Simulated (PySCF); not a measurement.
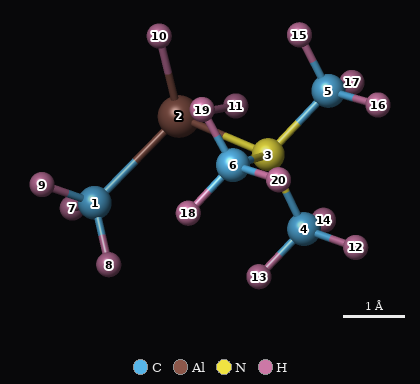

Fig. 1: The structure (ball-and-stick view, seen at a tilt; atoms are numbered from 1 in the order of the input). Sticks mark near contacts. Bond lengths as drawn: Al–C 2.00 Å, Al–H 1.57 to 1.58 Å, Al–N 2.07 Å, C–H 1.09 to 1.10 Å and C–N 1.45 Å.

C₄H₁₄AlN: spin–spin coupling calculation

C₄H₁₄AlN, SMILES [CH3][AlH2-][N+](C)(C)C, computed with PW91/def2-SVP indirect spin-spin coupling, non-relativistic, IEF-PCM acetone (PySCF 2.14.0).

The geometry comes from this level: GFN2-xTB. It belongs to a series of runs on one base structure; here: solvent acetone; PW91/def2-SVP; level_shift 0.1. Figures and captions count atoms from 1; the log counts them from 0 in places.

### Input
```
{"job": {"kind": "j", "xc": "PW91", "basis": "def2-SVP", "solvent": "acetone", "scf": {"level_shift": 0.1}}, "charge": 0, "multiplicity": 1}
C      2.519993    -0.529479    -0.439692
Al     1.080174    -0.562995     0.949948
N     -0.643264     0.146594     0.044992
C     -1.023580    -0.721106    -1.055214
C     -1.674463     0.136002     1.069068
C     -0.402196     1.502623    -0.414493
H      3.145603    -1.420768    -0.297504
H      2.276281    -0.514715    -1.508807
H      3.195415     0.320693    -0.273974
H      1.123526     0.531167     2.082120
H      0.476892    -1.945017     1.394316
H     -1.987405    -0.431951    -1.487988
H     -0.257605    -0.683532    -1.827327
H     -1.083349    -1.744669    -0.686436
H     -1.343723     0.746509     1.908246
H     -2.628694     0.516960     0.690326
H     -1.804739    -0.884695     1.426065
H      0.369305     1.489490    -1.182594
H     -0.034059     2.093852     0.423811
H     -1.309260     1.965714    -0.817900
```

The first line tells a small driver script what to run in PySCF; the rest is the geometry in Å.

Machine: 1 CPU thread, shared host.

Run as:
```bash
OMP_NUM_THREADS=1 python <driver script> task.json out
```

### The program's output
```
final grid: 142928 points
cycle   1  E = -457.6121027414  dE =  3.224e-02  |g| = 4.646e-01  |ddm| = 4.095e+00
cycle   2  E = -457.6004027854  dE =  1.170e-02  |g| = 5.233e-01  |ddm| = 1.010e+00
cycle   3  E = -457.6749679101  dE = -7.457e-02  |g| = 5.716e-02  |ddm| = 4.265e-01
cycle   4  E = -457.6760098981  dE = -1.042e-03  |g| = 1.711e-02  |ddm| = 8.767e-02
cycle   5  E = -457.6760744253  dE = -6.453e-05  |g| = 6.663e-03  |ddm| = 2.333e-02
cycle   6  E = -457.6760827374  dE = -8.312e-06  |g| = 2.089e-03  |ddm| = 5.769e-03
cycle   7  E = -457.6760838398  dE = -1.102e-06  |g| = 5.137e-04  |ddm| = 2.014e-03
cycle   8  E = -457.6760839068  dE = -6.696e-08  |g| = 1.166e-04  |ddm| = 5.492e-04
cycle   9  E = -457.6760839108  dE = -3.965e-09  |g| = 1.413e-05  |ddm| = 1.428e-04
cycle  10  E = -457.6760839108  dE = -6.230e-11  |g| = 3.525e-06  |ddm| = 2.660e-05
level shift removed, Fock matrix diagonalised once more
converged SCF energy = -457.6760839108

Indirect spin-spin couplings (Hz)
  i      j    bonds     total        FC       PSO       DSO        SD
  0 C    1 Al   1    109.844   111.601    -1.848     0.091         -
  0 C    2 N    2     -1.935    -1.917     0.003    -0.011    -0.010
  0 C    3 C    3      1.038     1.041    -0.016     0.013         -
  0 C    4 C    3      1.921     1.971     0.009    -0.060         -
  0 C    5 C    3      0.967     0.968    -0.017     0.016         -
  0 C    6 H    1    142.368   139.951     1.841     0.577         -
  0 C    7 H    1    157.791   155.551     1.641     0.599         -
  0 C    8 H    1    146.212   143.859     1.771     0.582         -
  0 C    9 H    2     11.219    11.468    -0.051    -0.198         -
  0 C   10 H    2     11.143    11.398    -0.045    -0.210         -
  0 C   12 H    4      0.357     0.273    -0.195     0.279         -
  0 C   14 H    4      0.322     0.462     0.064    -0.204         -
  0 C   15 H    4      2.436     2.550     0.157    -0.271         -
  0 C   16 H    4      0.266     0.405     0.068    -0.207         -
  0 C   17 H    4      0.360     0.219    -0.167     0.308         -
  1 Al   2 N    1     -4.210    -3.937     0.357    -0.065    -0.565
  1 Al   3 C    2      1.925     1.956    -0.038     0.007         -
  1 Al   4 C    2      3.344     3.333    -0.002     0.014         -
  1 Al   5 C    2      1.961     1.978    -0.027     0.010         -
  1 Al   6 H    2     -6.775    -6.532    -0.145    -0.099         -
  1 Al   7 H    2     -2.896    -2.713     0.016    -0.198         -
  1 Al   8 H    2     -6.997    -6.588    -0.290    -0.119         -
  1 Al   9 H    1    178.422   179.471    -1.434     0.385         -
  1 Al  10 H    1    178.808   179.862    -1.437     0.383         -
  1 Al  11 H    3      4.352     4.469     0.262    -0.378         -
  1 Al  12 H    3      0.336     0.350    -0.063     0.050         -
  1 Al  13 H    3      1.218     1.208    -0.111     0.121         -
  1 Al  14 H    3      1.077     1.140    -0.179     0.117         -
  1 Al  15 H    3      5.300     5.439     0.242    -0.382         -
  1 Al  16 H    3      1.000     1.070    -0.173     0.103         -
  1 Al  17 H    3      0.343     0.357    -0.079     0.064         -
  1 Al  18 H    3      1.171     1.156    -0.115     0.129         -
  1 Al  19 H    3      4.260     4.377     0.262    -0.379         -
  2 N    3 C    1    -15.518   -14.738    -0.051    -0.115    -0.614
  2 N    4 C    1    -14.999   -14.247    -0.025    -0.115    -0.612
  2 N    5 C    1    -15.246   -14.452    -0.061    -0.116    -0.617
  2 N    6 H    3     -1.110    -1.159    -0.028     0.077    -0.001
  2 N    7 H    3     -0.205    -0.196     0.035    -0.058     0.014
  2 N    8 H    3     -0.080    -0.109    -0.009     0.032     0.005
  2 N    9 H    2     -2.503    -2.488     0.068    -0.078    -0.006
  2 N   10 H    2     -2.678    -2.664     0.069    -0.076    -0.007
  2 N   11 H    2      1.485     1.616    -0.156     0.021     0.005
  2 N   12 H    2      0.355     0.522    -0.145    -0.020    -0.003
  2 N   13 H    2      0.065     0.218    -0.133    -0.025     0.004
  2 N   14 H    2      0.231     0.393    -0.142    -0.021     0.001
  2 N   15 H    2      1.487     1.619    -0.157     0.022     0.003
  2 N   16 H    2      0.262     0.427    -0.145    -0.020     0.001
  2 N   17 H    2      0.253     0.415    -0.140    -0.022    -0.000
  2 N   18 H    2      0.068     0.225    -0.136    -0.025     0.004
  2 N   19 H    2      1.410     1.541    -0.157     0.021     0.004
  3 C    4 C    2     -0.659    -0.459    -0.202     0.003         -
  3 C    5 C    2     -0.568    -0.359    -0.209     0.000         -
  3 C    7 H    4      0.490     0.434    -0.130     0.185         -
  3 C    8 H    4      0.237     0.312     0.112    -0.188         -
  3 C    9 H    3      0.973     1.174     0.136    -0.337         -
  3 C   10 H    3      2.135     2.088    -0.046     0.093         -
  3 C   11 H    1    175.025   173.864     0.307     0.854         -
  3 C   12 H    1    175.941   174.750     0.314     0.877         -
  3 C   13 H    1    174.632   173.437     0.323     0.872         -
  3 C   14 H    3     10.523    10.700     0.347    -0.525         -
  3 C   15 H    3      2.575     2.565     0.002     0.008         -
  3 C   16 H    3      1.246     1.212    -0.034     0.067         -
  3 C   17 H    3      1.641     1.602    -0.035     0.075         -
  3 C   18 H    3     10.370    10.545     0.346    -0.520         -
  3 C   19 H    3      1.930     1.932     0.009    -0.011         -
  4 C    5 C    2     -0.783    -0.583    -0.202     0.002         -
  4 C    6 H    4     -0.290    -0.163     0.137    -0.264         -
  4 C    8 H    4     -0.186    -0.072     0.126    -0.240         -
  4 C    9 H    3      2.536     2.469    -0.065     0.133         -
  4 C   10 H    3      2.338     2.271    -0.063     0.130         -
  4 C   11 H    3      3.089     3.068    -0.019     0.040         -
  4 C   12 H    3     10.294    10.473     0.344    -0.522         -
  4 C   13 H    3      0.873     0.856    -0.021     0.038         -
  4 C   14 H    1    174.960   173.773     0.316     0.871         -
  4 C   15 H    1    175.545   174.394     0.295     0.856         -
  4 C   16 H    1    174.869   173.681     0.318     0.870         -
  4 C   17 H    3     10.340    10.519     0.342    -0.521         -
  4 C   18 H    3      0.943     0.923    -0.026     0.046         -
  4 C   19 H    3      2.933     2.916    -0.013     0.029         -
  5 C    6 H    4      0.620     0.718     0.142    -0.241         -
  5 C    7 H    4      0.247     0.220    -0.071     0.098         -
  5 C    9 H    3      2.378     2.326    -0.053     0.106         -
  5 C   10 H    3      1.140     1.346     0.133    -0.339         -
  5 C   11 H    3      1.808     1.814     0.013    -0.018         -
  5 C   12 H    3      1.743     1.701    -0.040     0.082         -
  5 C   13 H    3     10.322    10.497     0.345    -0.519         -
  5 C   14 H    3      1.117     1.085    -0.029     0.060         -
  5 C   15 H    3      2.731     2.717     0.001     0.012         -
  5 C   16 H    3     10.545    10.723     0.348    -0.525         -
  5 C   17 H    1    175.445   174.247     0.316     0.882         -
  5 C   18 H    1    174.258   173.060     0.322     0.876         -
  5 C   19 H    1    175.424   174.265     0.303     0.856         -
  6 H    7 H    2    -12.485   -12.446     2.193    -2.233         -
  6 H    8 H    2    -11.848   -11.829     2.227    -2.246         -
  6 H    9 H    3     -0.773     0.074     0.420    -1.267         -
  6 H   10 H    3      1.115     1.295    -0.073    -0.108         -
  6 H   11 H    5     -0.380    -0.026     0.706    -1.059         -
  6 H   14 H    5     -0.489     0.019     0.461    -0.969         -
  6 H   15 H    5     -0.293     0.136     0.684    -1.113         -
  6 H   16 H    5     -0.389     0.009     0.313    -0.710         -
  6 H   18 H    5     -0.432    -0.019     0.569    -0.982         -
  6 H   19 H    5     -0.390     0.029     0.801    -1.220         -
  7 H    8 H    2    -11.805   -11.739     2.187    -2.254         -
  7 H    9 H    3      1.662     2.580     0.590    -1.507         -
  7 H   10 H    3     -0.693    -0.049     0.368    -1.012         -
  7 H   12 H    5      0.784    -0.046    -1.644     2.474         -
  7 H   14 H    5     -0.435    -0.023     0.523    -0.935         -
  7 H   15 H    5     -0.381    -0.082     0.600    -0.898         -
  7 H   16 H    5     -0.368    -0.017     0.435    -0.787         -
  7 H   17 H    5      0.618    -0.019    -1.227     1.865         -
  7 H   19 H    5     -0.158    -0.005     0.429    -0.581         -
  8 H    9 H    3      1.749     1.821    -0.151     0.079         -
  8 H   10 H    3      1.659     2.777     0.602    -1.720         -
  8 H   11 H    5     -0.303     0.055     0.721    -1.079         -
  8 H   13 H    5     -0.398     0.011     0.606    -1.015         -
  8 H   14 H    5     -0.336    -0.010     0.252    -0.577         -
  8 H   15 H    5     -0.403    -0.025     0.643    -1.020         -
  8 H   16 H    5     -0.505    -0.003     0.522    -1.024         -
  8 H   17 H    5      0.426     0.086    -0.613     0.954         -
  8 H   19 H    5     -0.195     0.054     0.574    -0.823         -
  9 H   10 H    2      6.668     8.014     0.037    -1.383         -
  9 H   11 H    4      1.095     1.655     0.844    -1.405         -
  9 H   12 H    4     -0.626     0.132     0.493    -1.251         -
  9 H   13 H    4     -0.370     0.402     0.418    -1.190         -
  9 H   14 H    4      0.439    -0.464    -1.137     2.041         -
  9 H   15 H    4     -0.168     0.108     0.770    -1.046         -
  9 H   17 H    4     -0.225    -0.087     0.173    -0.311         -
  9 H   18 H    4      0.511    -0.333    -1.092     1.936         -
 10 H   11 H    4     -0.212     0.059     0.729    -1.000         -
 10 H   12 H    4     -0.237    -0.083     0.193    -0.348         -
 10 H   13 H    4      0.545    -0.257    -1.036     1.838         -
 10 H   15 H    4     -0.192     0.096     0.783    -1.071         -
 10 H   16 H    4      0.472    -0.402    -1.090     1.963         -
 10 H   17 H    4     -0.621     0.159     0.480    -1.260         -
 10 H   18 H    4     -0.395     0.393     0.407    -1.195         -
 10 H   19 H    4      1.205     1.777     0.848    -1.420         -
 11 H   12 H    2    -10.409    -9.989     1.786    -2.206         -
 11 H   13 H    2    -10.326    -9.901     1.808    -2.233         -
 11 H   14 H    4     -0.753    -0.251     1.245    -1.747         -
 11 H   15 H    4      0.615     0.131    -1.000     1.484         -
 11 H   18 H    4     -0.880    -0.372     1.257    -1.765         -
 11 H   19 H    4      0.584     0.200    -0.807     1.191         -
 12 H   13 H    2    -11.919   -11.594     1.717    -2.042         -
 12 H   14 H    4      1.972     2.562     1.460    -2.049         -
 12 H   15 H    4     -0.785    -0.301     1.197    -1.682         -
 12 H   17 H    4      0.415    -0.264    -1.313     1.993         -
 13 H   14 H    4     -0.233     0.239     1.151    -1.623         -
 13 H   16 H    4      0.367    -0.256    -1.172     1.795         -
 13 H   18 H    4      1.592     2.180     1.438    -2.025         -
 13 H   19 H    4     -0.878    -0.366     1.266    -1.778         -
 14 H   15 H    2    -10.281    -9.852     1.824    -2.253         -
 14 H   16 H    2    -11.981   -11.663     1.736    -2.054         -
 14 H   17 H    4     -0.162     0.317     1.172    -1.651         -
 14 H   18 H    4      0.360    -0.266    -1.176     1.803         -
 15 H   16 H    2    -10.317    -9.887     1.823    -2.252         -
 15 H   17 H    4     -0.792    -0.305     1.207    -1.694         -
 15 H   19 H    4      0.649     0.173    -0.982     1.458         -
 16 H   17 H    4      1.920     2.509     1.456    -2.045         -
 16 H   18 H    4     -0.223     0.252     1.159    -1.634         -
 16 H   19 H    4     -0.772    -0.271     1.240    -1.741         -
 17 H   18 H    2    -11.928   -11.619     1.703    -2.012         -
 17 H   19 H    2    -10.360    -9.940     1.786    -2.206         -
 18 H   19 H    2    -10.362    -9.941     1.803    -2.224         -
```

### Summary

```tsv
quantity	value
outcome	converged
total energy	−457.676084 hartree
HOMO	−6.12 eV
LUMO	0.16 eV
dipole moment	5.91 D
wall time	21 s
peak memory	0.8 GiB
```

Settings chosen away from the usual ones: solvent acetone; PW91/def2-SVP; level_shift 0.1.

Hardware used: one thread of Arm Neoverse V2. The machine was shared with other jobs.
